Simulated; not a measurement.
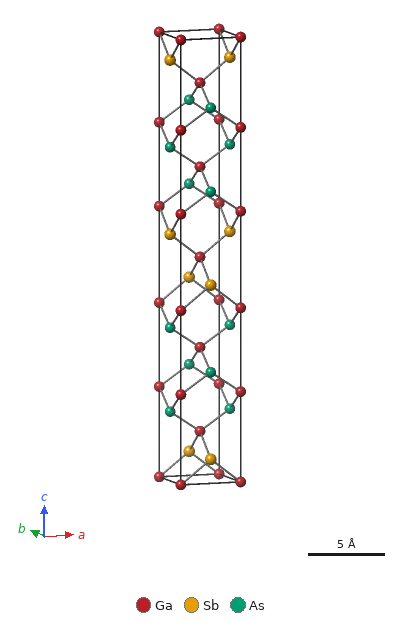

The starting structure (ball-and-stick view of the cell 2 times as large as that of the calculation, set on its symmetry axes, seen slightly off an axis). An atom can appear more than once, as a periodic image. Near neighbours in the periodic cell (some may lie outside the picture): Ga has 4 Sb at 2.64 Å; Ga has 2 As at 2.52 Å and 2 Sb at 2.65 Å; Ga has 4 As at 2.52 Å; Sb has 4 Ga at 2.64 to 2.65 Å; As has 4 Ga at 2.52 Å.

Ga$_{5}$Sb$_{2}$As$_{3}$: geometry relaxation (part 1 of 2)

- system: Ga$_{5}$Sb$_{2}$As$_{3}$ (10 atoms in the cell)
- method: DFT PBE, scalar-relativistic, plane waves, PAW, no spin polarisation

The structure was made by a generator, so it may or may not be a known phase.

**Input file**
```yaml
crystal:
  lattice:
    - [-2.0995538, 2.0995538, 14.8275615]
    - [2.0995538, -2.0995538, 14.8275615]
    - [2.0995538, 2.0995538, -14.8275615]
  atoms:
    - { symbol: Ga, position: [0.0, 0.0, 0.0] }
    - { symbol: Ga, position: [0.608502, 0.608502, 0.0] }
    - { symbol: Ga, position: [0.202923, 0.202923, 0.0] }
    - { symbol: Ga, position: [0.797077, 0.797077, 0.0] }
    - { symbol: Ga, position: [0.391498, 0.391498, 0.0] }
    - { symbol: Sb, position: [0.445841, 0.945841, 0.5] }
    - { symbol: Sb, position: [0.054159, 0.554159, 0.5] }
    - { symbol: As, position: [0.6557, 0.1557, 0.5] }
    - { symbol: As, position: [0.25, 0.75, 0.5] }
    - { symbol: As, position: [0.8443, 0.3443, 0.5] }
basis:
  ecutwfc: 420
kpoints:
  mp_grid: { grid: [12, 12, 12] }
hamiltonian:
  xc: pbe
scf:
  occupations: { method: gaussian, width: 0.1 }
output:
  forces: true
  stress: true
  eigenvalues: true
  write_density: true
  write_potential: true
  elf: true
  volumetric_format: npy
relax:
  adjacent_minimum: "off"
  f_tol: 0.01
  max_steps: 80
  cell: { stress_tol: 0.05 }
```

Run as:
```bash
dft run input.yaml --threads 4 --pin off --max-ram 8192MiB --backend cpu --events-out ev --progress --plain --runs-dir out
```

**The program's output**
```
basis.fft_grid_basis auto: the FFT boxes are laid along the combinations [[1, -1, 0], [0, 1, 0], [1, 0, 1]] of the cell's own vectors, 5.938, 15.122 and 4.199 Å long. The dense box has 40×108×30 points. Along the cell's own vectors, as sized, it would have 108×108×108, 9.72 times as many. Of the 8 symmetry operations that the crystal satisfies within crystal.symmetry.tolerance (time reversal apart; of a slab, those that keep its plane) the dense box along the cell's own vectors carries 8, and the one as laid loses 7 of those. basis.fft_grid_basis: typed keeps the cell's own vectors: state it where this run's energies or levels are differenced outside the engine with another run's, or held beside a run that keeps those vectors. Those combinations have planes normal to reciprocal vector 3, as the cell's own vectors have. Each planar average written beside output.write_density, output.write_potential has a row for each plane of the box: 30. The volumetric files lie along those combinations, not along the cell's own vectors: a cube or XSF file states them, and fields.json those of NumPy files.
Engine: dft, x86_64-unknown-linux-gnu
Pseudopotentials: kind: paw
Pseudopotential: Ga, paw, valence charge 13, recommended cutoff 420 eV (normal), Ga.paw
Pseudopotential: Sb, paw, valence charge 15, recommended cutoff 420 eV (normal), Sb.paw
Pseudopotential: As, paw, valence charge 15, recommended cutoff 420 eV (normal), As.paw
Functional definition: PBE
  parameter kappa = 0.804
  parameter beta = 0.06672455060314922
  exchange = pbe_x(kappa = kappa, mu = beta*pi^2/3)
  correlation = pbe_c(beta = beta)
Crystal: 10 atoms, lattice volume = 261.447 Å³
Basis set: ecut = 420 eV, 5029 PW (Γ), FFT grids on a1−a2, a2, a1+a3, exchange–correlation on 80×216×60 points (8 copies of the dense FFT grid, shifted against one another)
Bands: 84, of which v1, the nominal top of the filled ones, is band 70 counted from 1 (69 counted from 0)
Symmetry: 8 space group operations
Space group: I-4m2 (ITA 119), of the structure as read, at distance tolerance 6.4e-5 Å
k-points: 163 of 1728 (time reversal used)
Non-local potential: Ga, projectors of the file, l = 0: 2, l = 1: 2, l = 2: 3, l = 3: 1
Non-local potential: Sb, projectors of the file, l = 0: 2, l = 1: 2, l = 2: 2, l = 3: 2
Non-local potential: As, projectors of the file, l = 0: 2, l = 1: 2, l = 2: 3, l = 3: 1
PAW form: soft (Blöchl's): semilocal exchange-correlation on the pseudo side does not see the compensation charge
PAW one-centre angular grid: Ga, 590 points (default); XC on 64 Gauss nodes
PAW one-centre angular grid: Sb, 590 points (default); XC on 64 Gauss nodes
PAW one-centre angular grid: As, 590 points (default); XC on 64 Gauss nodes
Initial density: superposition of atomic densities (neutral atoms: chi_scale 0, normalization atom), corrected by the library's trained network
Initial wavefunctions: pseudopotential atomic-orbital guess
Functional: x = pbe(κ = 0.804, μ = 0.2195149727645171), c = pbe(β = 0.06672455060314922)
SCF iter   1: F=—  HF=-46455.022213 eV  |F-HF|=—  |Δ(HF+E_count)|=         —  Δρ=1.84e-3  dr2=3.27e-2  ethr=1.77e-3  ⟨swp⟩=6.1  Hψ=49806  notcnv=0  defer=6
preconditioner: auto → Kerker (q_TF=auto, 2.459 Å⁻¹)  [metal: Δε(μ)=0.100 eV  Ē_g=13.961 eV  σ=0.100 eV  W_gap=0.48  n_scr=70 (ndim 8)  ℏωp=21.8 eV  f_vac=0.100  D(μ)=0.07/eV (n_scr^D=0)]
SCF iter   2: F=—  HF=-46455.013703 eV  |F-HF|=—  |Δ(HF+E_count)|=   8.51e-3  Δρ=1.20e-3  dr2=1.81e-2  ethr=2.33e-5  ⟨swp⟩=2.0  Hψ=19543  notcnv=0  defer=18
SCF iter   3: F=—  HF=-46455.013065 eV  |F-HF|=—  |Δ(HF+E_count)|=   6.38e-4  Δρ=8.76e-4  dr2=7.64e-3  ethr=1.29e-5  ⟨swp⟩=2.0  Hψ=19161  notcnv=0  defer=18
SCF iter   4: F=—  HF=-46455.011546 eV  |F-HF|=—  |Δ(HF+E_count)|=   1.52e-3  Δρ=4.32e-4  dr2=3.13e-3  ethr=5.46e-6  ⟨swp⟩=2.0  Hψ=19275  notcnv=0  defer=18
SCF iter   5: F=—  HF=-46455.011445 eV  |F-HF|=—  |Δ(HF+E_count)|=   1.01e-4  Δρ=1.72e-4  dr2=1.27e-3  ethr=2.24e-6  ⟨swp⟩=2.3  Hψ=19726  notcnv=0  defer=18
SCF iter   6: F=—  HF=-46455.011379 eV  |F-HF|=—  |Δ(HF+E_count)|=   6.61e-5  Δρ=1.26e-4  dr2=2.69e-4  ethr=9.08e-7  ⟨swp⟩=2.0  Hψ=13610  notcnv=0  defer=18
SCF iter   7: F=—  HF=-46455.011350 eV  |F-HF|=—  |Δ(HF+E_count)|=   2.94e-5  Δρ=8.23e-5  dr2=1.07e-4  ethr=1.92e-7  ⟨swp⟩=2.0  Hψ=23699  notcnv=0  defer=18
SCF iter   8: F=—  HF=-46455.011342 eV  |F-HF|=—  |Δ(HF+E_count)|=   8.12e-6  Δρ=4.82e-5  dr2=2.19e-5  ethr=7.63e-8  ⟨swp⟩=2.0  Hψ=23402  notcnv=0  defer=18
SCF iter   9: F=—  HF=-46455.011268 eV  |F-HF|=—  |Δ(HF+E_count)|=   7.40e-5  Δρ=3.27e-5  dr2=4.37e-6  ethr=1.57e-8  ⟨swp⟩=2.0  Hψ=20005  notcnv=0  defer=18
SCF iter  10: F=—  HF=-46455.011268 eV  |F-HF|=—  |Δ(HF+E_count)|=   9.81e-8  Δρ=1.38e-5  dr2=7.70e-7  ethr=3.12e-9  ⟨swp⟩=2.0  Hψ=19729  notcnv=0  defer=18
SCF iter  11: F=—  HF=-46455.011268 eV  |F-HF|=—  |Δ(HF+E_count)|=   5.42e-7  Δρ=5.46e-6  dr2=1.47e-7  ethr=5.50e-10  ⟨swp⟩=2.0  Hψ=19818  notcnv=0  defer=18
SCF iter  12: F=-46455.011268 eV  HF=-46455.011268 eV  |F-HF|=1.54e-8  |Δ(HF+E_count)|=   1.60e-7  Δρ=2.24e-6  dr2=2.47e-8  ethr=7.14e-11  ⟨swp⟩=13.6  Hψ=96823  notcnv=0
SCF 1 converged in 12 iterations: F = -46455.011268 eV  dr2 = 2.47e-8
  greatest PAW one-centre occupation: 0.999 electrons in one spin orbital (limit 2), on the As atom at site 9 (counted from 0), in its partial waves of l = 2
relax step   1: F+E_penalty+E_count = -46455.01126847 eV  Δ(F+E_penalty+E_count) = +0.000e0 eV  max|allowed force component| = 5.495e-3 eV/Å  Δτ_max = 0.0000 Å  P = +0.000 GPa  Ω = 261.447 Å³  (12 SCF iters, dr2 threshold 1.00e-7 eV, accepted)
Initial density: handed on by an earlier stage of this run
Initial wavefunctions: pseudopotential atomic-orbital guess (no wavefunctions were taken with the density)
iter 1 solved again at ethr=3.76e-7 eV; its pass at ethr=3.10e-3 eV (dr2=5.27e-4 eV) is discarded
SCF iter   1: F=—  HF=-46455.011347 eV  |F-HF|=—  |Δ(HF+E_count)|=         —  Δρ=4.21e-6  dr2=6.58e-8  ethr=3.76e-7  ⟨swp⟩=3.0  Hψ=82330  notcnv=0
eigensolver tolerance schedule: the retry pair's looser diagonalisation over-reported the residual by 7996.62 of it (diagonalisation noise at 32.77 of the residual, at the tolerance the schedule requests for it); recorded, not acted on — ethr = c·dr2/N_el stays at c = 1.0e-1
preconditioner: auto → Resta (q_TF=auto, 2.459 Å⁻¹)  ε∞=3.4  [insulator: Δε(μ)=0.265 eV  Ē_g=13.950 eV  σ=0.100 eV  W_gap=0.53  n_scr=70 (ndim 8)  ℏωp=21.8 eV  f_vac=0.092  D(μ)=0.08/eV (n_scr^D=0)  ε∞_Penn≈3.4]
SCF iter   2: F=—  HF=-46455.011268 eV  |F-HF|=—  |Δ(HF+E_count)|=   7.83e-5  Δρ=2.74e-6  dr2=2.48e-8  ethr=4.70e-11  ⟨swp⟩=3.0  Hψ=31103  notcnv=0
SCF iter   3: F=—  HF=-46455.011268 eV  |F-HF|=—  |Δ(HF+E_count)|=   6.82e-9  Δρ=1.50e-6  dr2=6.70e-9  ethr=1.77e-11  ⟨swp⟩=2.0  Hψ=17801  notcnv=0
SCF iter   4: F=—  HF=-46455.011268 eV  |F-HF|=—  |Δ(HF+E_count)|=   9.88e-9  Δρ=6.06e-7  dr2=1.81e-9  ethr=4.79e-12  ⟨swp⟩=2.0  Hψ=21029  notcnv=0
SCF iter   5: F=—  HF=-46455.011268 eV  |F-HF|=—  |Δ(HF+E_count)|=   1.76e-9  Δρ=4.43e-7  dr2=1.46e-9  ethr=1.29e-12  ⟨swp⟩=2.0  Hψ=16865  notcnv=0
SCF iter   6: F=—  HF=-46455.011268 eV  |F-HF|=—  |Δ(HF+E_count)|=  1.16e-10  Δρ=4.01e-7  dr2=4.85e-10  ethr=1.04e-12  ⟨swp⟩=2.0  Hψ=14876  notcnv=0
SCF iter   7: F=-46455.011268 eV  HF=-46455.011268 eV  |F-HF|=6.55e-11  |Δ(HF+E_count)|=  1.75e-10  Δρ=1.37e-7  dr2=5.01e-11  ethr=1.00e-12  ⟨swp⟩=5.4  Hψ=66947  notcnv=0
SCF 2 converged in 7 iterations: F = -46455.011268 eV  dr2 = 5.01e-11
relax step   2: F+E_penalty+E_count = -46455.01126848 eV  Δ(F+E_penalty+E_count) = -1.510e-8 eV  max|allowed force component| = 5.491e-3 eV/Å  Δτ_max = 0.0000 Å  P = +0.000 GPa  Ω = 261.447 Å³  stress off target by 1.08e-3 GPa  SCF on the basis re-selected at this cell (its energy is not comparable with the rows above)  (7 SCF iters)
```

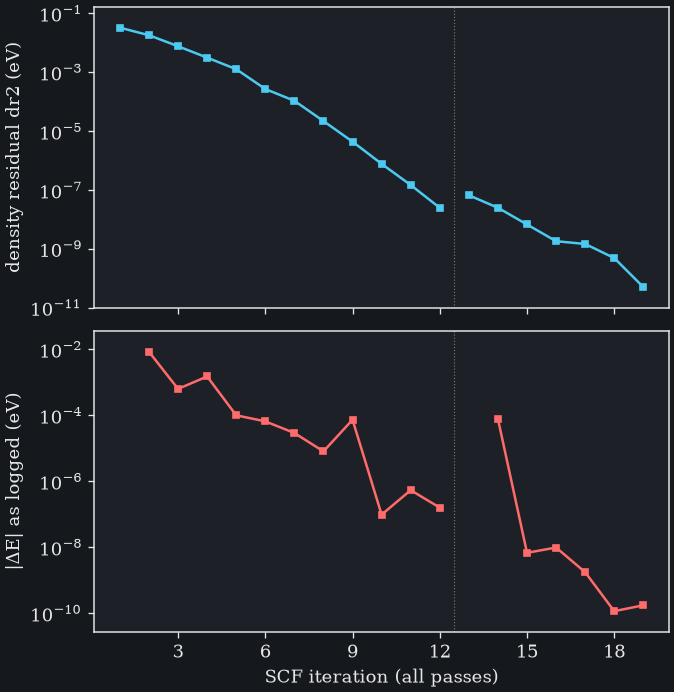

Convergence of the self-consistent field: density residual dr2 and size of the energy change against the SCF iteration. The dotted lines part the SCF passes of the relaxation: geometry steps, rejected trials and re-solves on a re-selected basis. The passes take 12 and 7 iterations.

```
basis re-selected at this cell: Δ(F+E_penalty+E_count) = -1.510e-8 eV, ΔP = -0.000 GPa vs the last step (what re-selecting the basis moved, of the pressure what is left beyond the Pulay correction that the steps carried, after the strain that the cell walked since its last selection, with what the two solves' SCF thresholds leave and, on support functions, any second-order correction that the steps lacked; it is no measure of the basis error at this ecutwfc). This SCF's stress stands 1.08e-3 GPa from its target on what of the cell is left free (relax.cell.stress_tol is 5.00e-2 GPa) and its largest allowed force component is 5.49e-3 eV/Å (relax.f_tol is 1.00e-2 eV/Å): within both
SCF converged after 7 iterations
Free energy (F): -46455.011268 eV
Harris-Foulkes:  -46455.011268 eV  (|F-HF|=6.55e-11)
Internal energy: -46455.010860 eV  (E = F + TS)
E sigma→0 (E₀):  -46455.011064 eV
Entropy (-TS):   -0.000408 eV (-0.041 meV/atom)
Fermi energy:    7.578793 eV
--- Per-component energies (eV) ---
  E_band       = -1533.714581
  E_kinetic    = 1298.220930
  E_local      = -20223.533159  (includes V_loc(G=0)·N_el)
  E_nonlocal   = 836.896639
  E_hartree    = 9812.135495
  E_xc         = -856.983612
  E_vxc        = -716.207607  (∫ρ·V_xc dr)
  E_paw        = -24602.765884  (= ΣΔE_a)
  E_vpaw       = -2353.362060  (= ΣTr[D̂ρ^β])
  E_aug_tail   = -0.000496  (compensation charges beyond the density's cutoff)
  E_ewald      = -12718.980772
  E_smearing   = -0.000408  (= −TS)
  E_closure    = -0.000000  (closes the sum)
  Σ components = -46455.011268   (vs F -46455.011268, Δ=0.00e0)
--- Forces (eV/Å), atoms counted from 1 ---
  atom   1  Ga     0.00000000     0.00000000     0.00000000
  atom   2  Ga     0.00000000     0.00000000     0.00295063
  atom   3  Ga     0.00000000     0.00000000     0.00053793
  atom   4  Ga     0.00000000     0.00000000    -0.00053793
  atom   5  Ga     0.00000000     0.00000000    -0.00295063
  atom   6  Sb    -0.00000000     0.00000000     0.00549072
  atom   7  Sb    -0.00000000     0.00000000    -0.00549072
  atom   8  As    -0.00000000     0.00000000     0.00075503
  atom   9  As    -0.00000000     0.00000000     0.00000000
  atom  10  As     0.00000000    -0.00000000    -0.00075503
  max |Σ_I F_I| component: 7.98e-17 eV/Å
--- Stress (GPa, compression-positive) ---
        0.000671       0.000000      -0.000000
        0.000000       0.000671       0.000000
       -0.000000       0.000000      -0.001080
  P = ⅓ Tr σ = 0.0001 GPa (0.001 kbar)
--- Band table (eV; the first three rows and the last of 163) ---
```

A run of the PBE cell relaxation behind this (10 atoms in its input) took 4.8 min on 4 threads of Intel Xeon Platinum 8259CL (Skylake/Cascade Lake), with a peak memory of 2.6 GiB. The host was shared, and the program was a development build.
